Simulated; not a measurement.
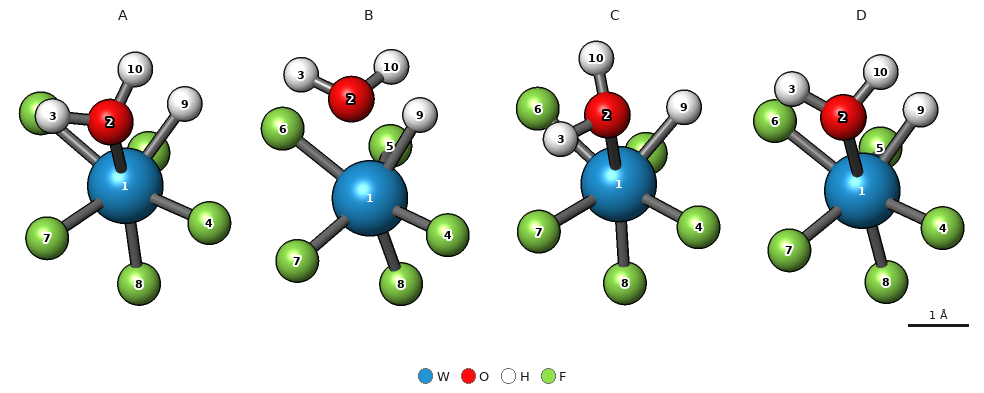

4 geometries from one relaxation of WH3OF5, in shuffled order. Style: ball-and-stick. Shown from a free direction.

The run was meant to prepare an end point of a later path (reaction) calculation, from a guessed geometry; whether the relaxed structure still is that end point isn't judged here.

These are results of RKS B3LYP-D4/def2-SVP, not measurements. Set-up: no spin polarisation; force threshold 0.03 eV/Å; at most 50 steps.

**Order the frames from highest to lowest energy.**

B, D, A, C. They are steps 0, 3, 8, 19, at +0.552 eV, +0.176 eV, +0.046 eV relative to the last. After 16 accepted moves (19 points after the start) the energy has fallen by 0.552 eV. Largest force component: 0.78 eV/Å at the start, 0.02 eV/Å at the end. The line search rejected the trial steps at points 5, 13, 15 of the run, counted from 0. The forces were under the threshold at step 14 (counted from 0), but the run went on from there. The atom that moves furthest after the best rigid fit is H3 (1.12 Å). Largest moves by element: H 1.12 Å, O 0.59 Å, F 0.58 Å, W 0.28 Å. Some distances before and after: W1–O2 3.126 → 2.312 Å, W1–H3 3.348 → 2.709 Å, W1–H10 3.098 → 2.855 Å, W1–F7 1.861 → 1.907 Å. New bonds form, among them: W1–O2 (3.13 → 2.31 Å). Among the angles between lasting bonds that change: F4–W1–F6 138.9° → 150.5°, F6–W1–F8 134.5° → 124.5°, F4–W1–F5 124.9° → 118.0°. The run took 36 s on 4 threads of Intel(R) Xeon(R) 6975P-C (Granite Rapids), with other jobs on the host, peak memory 0.37 GiB.
